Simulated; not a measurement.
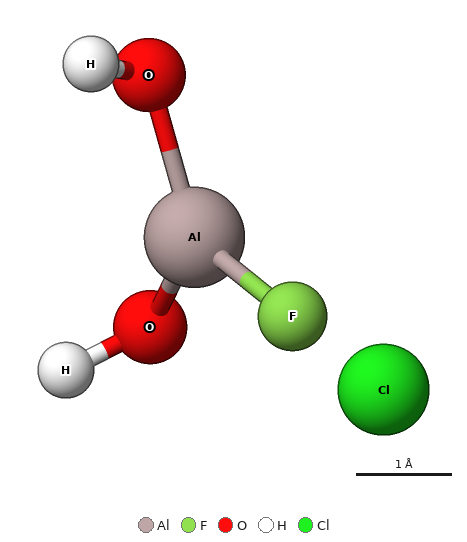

*The input geometry (ball-and-stick view, seen at a tilt). Sticks mark near contacts.*

Bond lengths as drawn: Al–F 1.94 Å, Al–O 1.78 Å and H–O 1.01 Å.

**Run report: AlH2ClO2F, geometry relaxation (part 1 of 2)**

System: AlH2ClO2F, multiplicity 2.
Method: UKS revPBE/def2-SVP.

The run did not end well. The input holds or restrains some coordinates. It belongs to a series of runs on one base structure; here: pulled along the bonds that form and break, towards end A.

The input
```yaml
crystal:
  periodic: [false, false, false]
  atoms:
    - { symbol: Al, position_ang: [0.0, 0.0, 0.0] }
    - { symbol: F, position_ang: [0.0, 0.0, 1.94] }
    - { symbol: O, position_ang: [1.5415, 0.0, -0.89] }
    - { symbol: H, position_ang: [1.8414, -0.9519, -1.0449] }
    - { symbol: O, position_ang: [-1.5415, 0.0, -0.89] }
    - { symbol: H, position_ang: [-2.0512, -0.8467, -0.6815] }
    - { symbol: Cl, position_ang: [0.0, 0.0, 3.74] }
magnetization:
  spin_polarized: true
  initial_magnetization: 1
basis:
  gaussian: { orbitals: def2-SVP }
hamiltonian:
  xc: revpbe
relax:
  f_tol: 0.15
  max_steps: 25
  restrain:
    - { distance: [1, 6], at: 2.7, k: 30.0 }
    - { distance: [0, 1], at: 1.69, k: 30.0 }
```

Machine: 2 threads of Arm Neoverse V2, 24 GiB of memory available, shared host.

Launched with:
```bash
dft run input.yaml --threads 2 --pin off --max-ram 3072MiB --backend cpu --events-out ev --progress --plain --runs-dir out
```

Output
```
The last accepted step is kept in [file] (removed where the run ends without a failure and the disk answers)
Engine: dft, aarch64-unknown-linux-gnu
Functional definition: revPBE
  parameter kappa = 1.245
  parameter beta = 0.06672455060314922
  exchange = pbe_x(kappa = kappa, mu = beta*pi^2/3)
  correlation = pbe_c(beta = beta)
938 factors; their error is unknown
mean field evaluation 1: about -25933.9663 eV, gradient 5.8e1 eV
mean field evaluation 2: about -25817.5656 eV, gradient 1.5e2 eV
mean field evaluation 4: about -25945.4544 eV, gradient 1.2e1 eV
mean field evaluation 8: about -25946.3498 eV, gradient 5.5e-1 eV
mean field evaluation 16: about -25946.3048 eV, gradient 1.6e-3 eV
mean field -25946.30484233 eV, -953.5091159185 hartree, gradient 9.8e-6 eV, S^2 0.751580; 2 other end points of the search recorded, 0 dependent functions left out
the calculation of the forces begins
reference -25946.30489151 eV, -953.5091177260 hartree; 29, 28 occupied and 59, 60 virtual orbitals, 938 factors
relax step   1: F+E_penalty+E_count = -25946.30484233 eV  Δ(F+E_penalty+E_count) = +0.000e0 eV  max|allowed force component| = 7.609e0 eV/Å  E_restraint = 13.08750000 eV  max|allowed force component, restraints' pulls added| = 4.211e1 eV/Å  Δτ_max = 0.0000 Å  (68 SCF iters, accepted)
  distance F 1 - Cl 6 = 1.8000 Å
  distance Al 0 - F 1 = 1.9400 Å
these checks for a lower state are left out or cut short: starts, cluster_reference, orbital_swaps, neighbouring_geometries, increment
938 factors; their error is unknown
mean field evaluation 32: about -25948.0266 eV, gradient 9.3e-1 eV
mean field -25947.99632804 eV, -953.5712768720 hartree, gradient 1.1e-5 eV, S^2 0.751427; 0 other end points of the search recorded, 0 dependent functions left out
[... from here on the field's lines of each further geometry are left out, up to the last ...]
relax step   2: F+E_penalty+E_count = -25947.99632804 eV  Δ(F+E_penalty+E_count) = -1.691e0 eV  max|allowed force component| = 2.799e0 eV/Å  E_restraint = 4.04570533 eV  max|allowed force component, restraints' pulls added| = 2.060e1 eV/Å  Δτ_max = 0.1949 Å  (37 SCF iters, accepted)
relax step   3: F+E_penalty+E_count = -25948.29385114 eV  Δ(F+E_penalty+E_count) = -2.975e-1 eV  max|allowed force component| = 1.728e0 eV/Å  E_restraint = 0.38943046 eV  max|allowed force component, restraints' pulls added| = 4.780e0 eV/Å  Δτ_max = 0.1949 Å  (45 SCF iters, accepted)
relax step   4: F+E_penalty+E_count = -25948.36470311 eV  Δ(F+E_penalty+E_count) = -7.085e-2 eV  max|allowed force component| = 1.097e0 eV/Å  E_restraint = 0.00038446 eV  max|allowed force component, restraints' pulls added| = 1.097e0 eV/Å  Δτ_max = 0.1550 Å  (52 SCF iters, accepted)
relax step   5: F+E_penalty+E_count = -25948.48702769 eV  Δ(F+E_penalty+E_count) = -1.223e-1 eV  max|allowed force component| = 3.112e-1 eV/Å  E_restraint = 0.00030102 eV  max|allowed force component, restraints' pulls added| = 3.112e-1 eV/Å  Δτ_max = 0.2000 Å  (50 SCF iters, accepted)
relax step   6: F+E_penalty+E_count = -25948.52771775 eV  Δ(F+E_penalty+E_count) = -4.069e-2 eV  max|allowed force component| = 4.515e-1 eV/Å  E_restraint = 0.00045514 eV  max|allowed force component, restraints' pulls added| = 4.515e-1 eV/Å  Δτ_max = 0.1185 Å  (45 SCF iters, accepted)
relax step   7: F+E_penalty+E_count = -25948.55928426 eV  Δ(F+E_penalty+E_count) = -3.157e-2 eV  max|allowed force component| = 1.809e-1 eV/Å  E_restraint = 0.00026507 eV  max|allowed force component, restraints' pulls added| = 1.809e-1 eV/Å  Δτ_max = 0.2000 Å  (50 SCF iters, accepted)
relax step   8: F+E_penalty+E_count = -25948.58285714 eV  Δ(F+E_penalty+E_count) = -2.357e-2 eV  max|allowed force component| = 4.689e-1 eV/Å  E_restraint = 0.00002096 eV  max|allowed force component, restraints' pulls added| = 4.689e-1 eV/Å  Δτ_max = 0.0872 Å  (43 SCF iters, accepted)
relax step   9: F+E_penalty+E_count = -25948.58905422 eV  Δ(F+E_penalty+E_count) = -6.197e-3 eV  max|allowed force component| = 4.397e-1 eV/Å  E_restraint = 0.00003319 eV  max|allowed force component, restraints' pulls added| = 4.397e-1 eV/Å  Δτ_max = 0.0265 Å  (43 SCF iters, accepted)
relax step  10: F+E_penalty+E_count = -25948.59945808 eV  Δ(F+E_penalty+E_count) = -1.040e-2 eV  max|allowed force component| = 3.952e-1 eV/Å  E_restraint = 0.00006345 eV  max|allowed force component, restraints' pulls added| = 3.952e-1 eV/Å  Δτ_max = 0.0443 Å  (45 SCF iters, accepted)
relax step  11: F+E_penalty+E_count = -25948.51417163 eV  Δ(F+E_penalty+E_count) = +8.529e-2 eV  max|allowed force component| = 2.708e0 eV/Å  E_restraint = 0.00764668 eV  max|allowed force component, restraints' pulls added| = 2.708e0 eV/Å  Δτ_max = 0.1954 Å  (52 SCF iters, rejected (line search))
relax step  12: F+E_penalty+E_count = -25948.62342819 eV  Δ(F+E_penalty+E_count) = -2.397e-2 eV  max|allowed force component| = 1.005e-1 eV/Å  E_restraint = 0.00035991 eV  max|allowed force component, restraints' pulls added| = 1.450e-1 eV/Å  Δτ_max = 0.0936 Å  (45 SCF iters, accepted)
relax step  13: F+E_penalty+E_count = -25948.64471039 eV  Δ(F+E_penalty+E_count) = -2.128e-2 eV  max|allowed force component| = 5.986e-1 eV/Å  E_restraint = 0.00278458 eV  max|allowed force component, restraints' pulls added| = 5.986e-1 eV/Å  Δτ_max = 0.0972 Å  (46 SCF iters, accepted)
relax step  14: F+E_penalty+E_count = -25948.66765410 eV  Δ(F+E_penalty+E_count) = -2.294e-2 eV  max|allowed force component| = 2.527e-1 eV/Å  E_restraint = 0.00062051 eV  max|allowed force component, restraints' pulls added| = 2.527e-1 eV/Å  Δτ_max = 0.1164 Å  (48 SCF iters, accepted)
relax step  15: F+E_penalty+E_count = -25948.69626120 eV  Δ(F+E_penalty+E_count) = -2.861e-2 eV  max|allowed force component| = 1.342e-1 eV/Å  E_restraint = 0.00930168 eV  max|allowed force component, restraints' pulls added| = 6.695e-1 eV/Å  Δτ_max = 0.1998 Å  (52 SCF iters, accepted)
relax step  16: F+E_penalty+E_count = -25948.72491227 eV  Δ(F+E_penalty+E_count) = -2.865e-2 eV  max|allowed force component| = 1.714e-1 eV/Å  E_restraint = 0.00698446 eV  max|allowed force component, restraints' pulls added| = 5.592e-1 eV/Å  Δτ_max = 0.1942 Å  (51 SCF iters, accepted)
relax step  17: F+E_penalty+E_count = -25948.76133355 eV  Δ(F+E_penalty+E_count) = -3.642e-2 eV  max|allowed force component| = 2.695e-1 eV/Å  E_restraint = 0.00638421 eV  max|allowed force component, restraints' pulls added| = 5.562e-1 eV/Å  Δτ_max = 0.1936 Å  (52 SCF iters, accepted)
relax step  18: F+E_penalty+E_count = -25948.81660201 eV  Δ(F+E_penalty+E_count) = -5.527e-2 eV  max|allowed force component| = 3.089e-1 eV/Å  E_restraint = 0.00567052 eV  max|allowed force component, restraints' pulls added| = 5.633e-1 eV/Å  Δτ_max = 0.1952 Å  (51 SCF iters, accepted)
relax step  19: F+E_penalty+E_count = -25948.88591022 eV  Δ(F+E_penalty+E_count) = -6.931e-2 eV  max|allowed force component| = 3.901e-1 eV/Å  E_restraint = 0.00391040 eV  max|allowed force component, restraints' pulls added| = 3.211e-1 eV/Å  Δτ_max = 0.1917 Å  (74 SCF iters, accepted)
relax step  20: F+E_penalty+E_count = -25948.99190781 eV  Δ(F+E_penalty+E_count) = -1.060e-1 eV  max|allowed force component| = 7.446e-1 eV/Å  E_restraint = 0.01889531 eV  max|allowed force component, restraints' pulls added| = 1.348e0 eV/Å  Δτ_max = 0.1951 Å  (62 SCF iters, accepted)
relax step  21: F+E_penalty+E_count = -25949.00244275 eV  Δ(F+E_penalty+E_count) = -1.053e-2 eV  max|allowed force component| = 7.715e-1 eV/Å  E_restraint = 0.01802208 eV  max|allowed force component, restraints' pulls added| = 1.356e0 eV/Å  Δτ_max = 0.0179 Å  (56 SCF iters, accepted)
relax step  22: F+E_penalty+E_count = -25949.18818065 eV  Δ(F+E_penalty+E_count) = -1.857e-1 eV  max|allowed force component| = 9.848e-1 eV/Å  E_restraint = 0.03598157 eV  max|allowed force component, restraints' pulls added| = 2.425e0 eV/Å  Δτ_max = 0.1995 Å  (60 SCF iters, accepted)
relax step  23: F+E_penalty+E_count = -25949.26485973 eV  Δ(F+E_penalty+E_count) = -7.668e-2 eV  max|allowed force component| = 1.015e0 eV/Å  E_restraint = 0.02291437 eV  max|allowed force component, restraints' pulls added| = 2.178e0 eV/Å  Δτ_max = 0.0892 Å  (57 SCF iters, accepted)
the calculation of the forces begins
reference -25949.48099483 eV, -953.6258373699 hartree; 29, 28 occupied and 59, 60 virtual orbitals, 938 factors
relax step  24: F+E_penalty+E_count = -25949.48094851 eV  Δ(F+E_penalty+E_count) = -2.161e-1 eV  max|allowed force component| = 1.502e0 eV/Å  E_restraint = 0.10789476 eV  max|allowed force component, restraints' pulls added| = 3.442e0 eV/Å  Δτ_max = 0.1974 Å  (73 SCF iters, accepted)
  distance F 1 - Cl 6 = 2.7631 Å
  distance Al 0 - F 1 = 1.7467 Å
these checks for a lower state are left out or cut short: starts, cluster_reference, orbital_swaps, neighbouring_geometries, increment
938 factors; their error is unknown
mean field -25949.40959417 eV, -953.6232134442 hartree, gradient 2.2e-6 eV, S^2 0.752374; 0 other end points of the search recorded, 0 dependent functions left out
the calculation of the forces begins
reference -25949.40964116 eV, -953.6232151712 hartree; 29, 28 occupied and 59, 60 virtual orbitals, 938 factors
relax step  25: F+E_penalty+E_count = -25949.40959417 eV  Δ(F+E_penalty+E_count) = +7.135e-2 eV  max|allowed force component| = 1.145e0 eV/Å  E_restraint = 0.01120379 eV  max|allowed force component, restraints' pulls added| = 1.396e0 eV/Å  Δτ_max = 0.1867 Å  (61 SCF iters, accepted)
  distance F 1 - Cl 6 = 2.7230 Å
  distance Al 0 - F 1 = 1.6752 Å
```

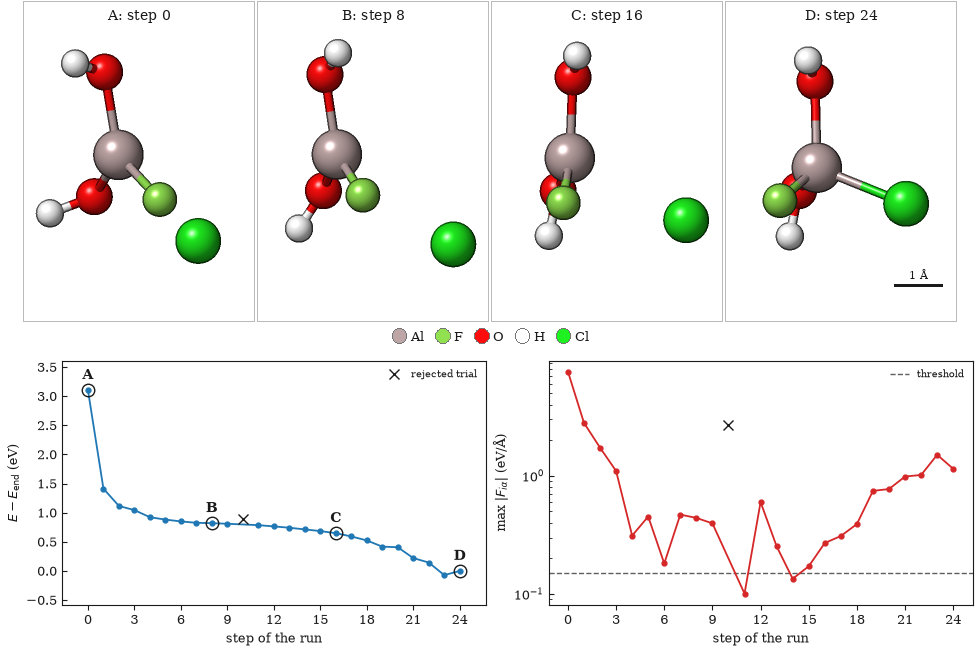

*Frames of the restrained relaxation (ball-and-stick view, seen at a tilt) above the curves, on which the letters mark them (the first geometry is step 0 here and step 1 in the log).*

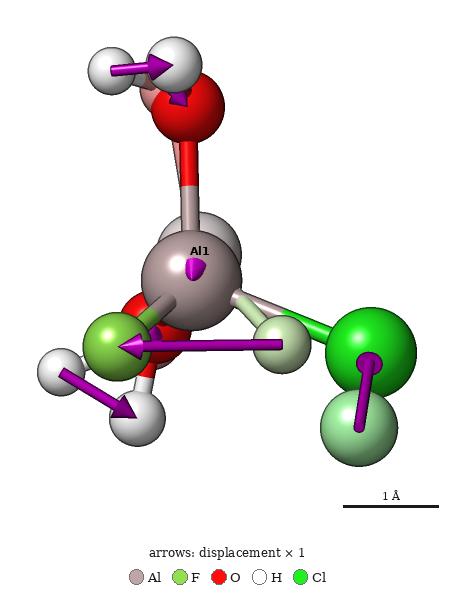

*Start (faint) and end (solid) with the displacements as pink arrows, at true length (ball-and-stick view, seen at a tilt). The two geometries are laid on each other by the best rigid fit.*

The relaxation stopped without meeting its thresholds, so the last structure isn't shown to be converged. F2 moves most after the best rigid fit: 1.77 Å. By element the largest moves are F 1.77 Å, Cl 1.71 Å, H 0.94 Å, Al 0.58 Å, O 0.29 Å. Among the contacts that change: Al1–Cl7 3.740 → 2.181 Å, Al1–F2 1.940 → 1.675 Å, Al1–O5 1.780 → 1.846 Å, Al1–O3 1.780 → 1.836 Å. New bonds form: Al1–Cl7 (3.74 → 2.18 Å). Among the angles that change: O3–Al1–O5 120.0° → 96.7°. The energy falls by 3.105 eV in 24 geometry steps. Largest force component: 7.6 eV/Å at the start, 1.1 eV/Å at the end. The line search rejected the trial step at point 10 (counted from 0) and went back. (Atoms are counted from 1 in the order of the input.)

Run time: the revPBE/def2-SVP relaxation behind this (7 atoms in its input) lasted 66 s of wall time on 2 threads of Arm Neoverse V2. The machine was shared with other jobs. The program was a development build.
